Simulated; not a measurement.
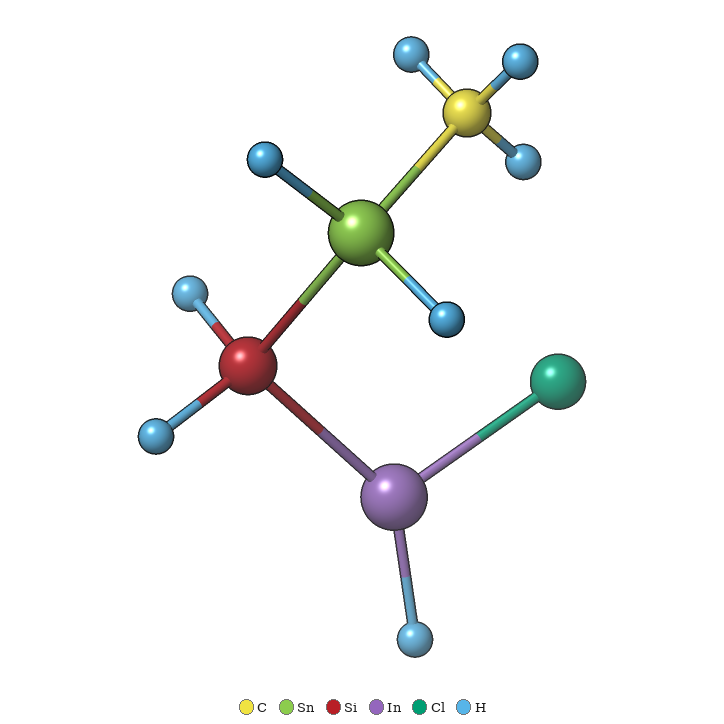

The picture shows the input geometry.

The calculation was set up as follows.

```yaml
crystal:
  periodic: [false, false, false]
  atoms:
    - {symbol: C, position_ang: [-0.530789, -0.265268, 2.142523]}
    - {symbol: Sn, position_ang: [1.197591, -0.269174, 0.884255]}
    - {symbol: Si, position_ang: [0.506961, -0.766692, -1.540854]}
    - {symbol: In, position_ang: [-0.869281, 1.196627, -2.407399]}
    - {symbol: Cl, position_ang: [-2.358818, 1.861617, -0.689414]}
    - {symbol: H, position_ang: [-1.258450, 0.441960, 1.745590]}
    - {symbol: H, position_ang: [-0.248168, 0.026242, 3.154008]}
    - {symbol: H, position_ang: [-0.970852, -1.261919, 2.165572]}
    - {symbol: H, position_ang: [2.332224, -1.437354, 1.415653]}
    - {symbol: H, position_ang: [1.963907, 1.262416, 0.919167]}
    - {symbol: H, position_ang: [-0.386374, -1.960262, -1.579848]}
    - {symbol: H, position_ang: [1.670101, -1.038419, -2.430859]}
    - {symbol: H, position_ang: [-1.048041, 2.210217, -3.778394]}
basis:
  gaussian: {orbitals: def2-SVP}
hamiltonian: {xc: {name: revPBE}}
md: {timestep: 0.5 fs, n_steps: 50, ensemble: nve, temperature: 300, initial_velocities: maxwell_boltzmann, seed: 393}
```

Command:

```sh
dft run in.yaml --threads 2 --pin off --events-out ev --progress --plain --max-ram 22528MiB --backend cpu
```

What the program printed (its end):

```
mean field -32564.74870157 eV, -1196.7324416032 hartree, gradient 1.5e-5 eV, S^2 0.000000; 1 other end points of the search recorded, 0 dependent functions left out
the calculation of the forces begins
reference -32564.74877430 eV, -1196.7324442761 hartree; 44, 44 occupied and 98, 98 virtual orbitals, 1620 factors
md step    50: t =    25.00 fs  T =   167.0 K  F+E_penalty+E_count = -32564.74870157 eV  E_kin = 0.237421 eV  conserved = -32564.51128058 eV  (30 SCF iters)
Total energy: -32564.74877430 eV, -1196.7324442761 hartree
Atom 0 at    -0.571004    -0.225164     2.258883 Å, force     0.224816    -0.966889     0.364860 eV/Å
Atom 1 at     1.199084    -0.275265     0.868043 Å, force    -0.549766     0.555873     0.413857 eV/Å
Atom 2 at     0.539513    -0.753816    -1.605473 Å, force     0.164532    -1.027647    -0.111738 eV/Å
Atom 3 at    -0.829336     1.174748    -2.401498 Å, force    -1.095720     0.741341     0.253790 eV/Å
Atom 4 at    -2.491752     1.924865    -0.645733 Å, force     0.644188    -0.285304    -0.504444 eV/Å
Atom 5 at    -1.276027     0.539217     1.921745 Å, force    -0.229508     0.332877    -0.292836 eV/Å
Atom 6 at    -0.192197     0.061099     3.270250 Å, force    -0.008710    -0.075027    -0.255942 eV/Å
Atom 7 at    -1.135745    -1.212284     2.366825 Å, force     0.694005     0.760409    -0.294090 eV/Å
Atom 8 at     2.380153    -1.408913     1.362861 Å, force     0.230855    -0.257975     0.156597 eV/Å
Atom 9 at     1.978599     1.330949     0.876068 Å, force    -0.248306    -0.453931     0.002592 eV/Å
Atom 10 at    -0.579918    -1.835266    -1.733801 Å, force     0.628237     0.338056     0.108442 eV/Å
Atom 11 at     1.717615    -1.138952    -2.537055 Å, force    -0.510788     0.171227     0.365313 eV/Å
Atom 12 at    -1.316623     2.055602    -3.801180 Å, force     0.056166     0.166991    -0.206399 eV/Å
Dipole moment:     0.507467    -0.344729    -0.174980 e Å
```

The calculation finished and met its thresholds.

Time and hardware: the calculation behind this (13 atoms in its input) took 2.5 min of wall time on 2 threads of AMD EPYC 7R13. The host was shared, so the time is rough. The program was a development build.
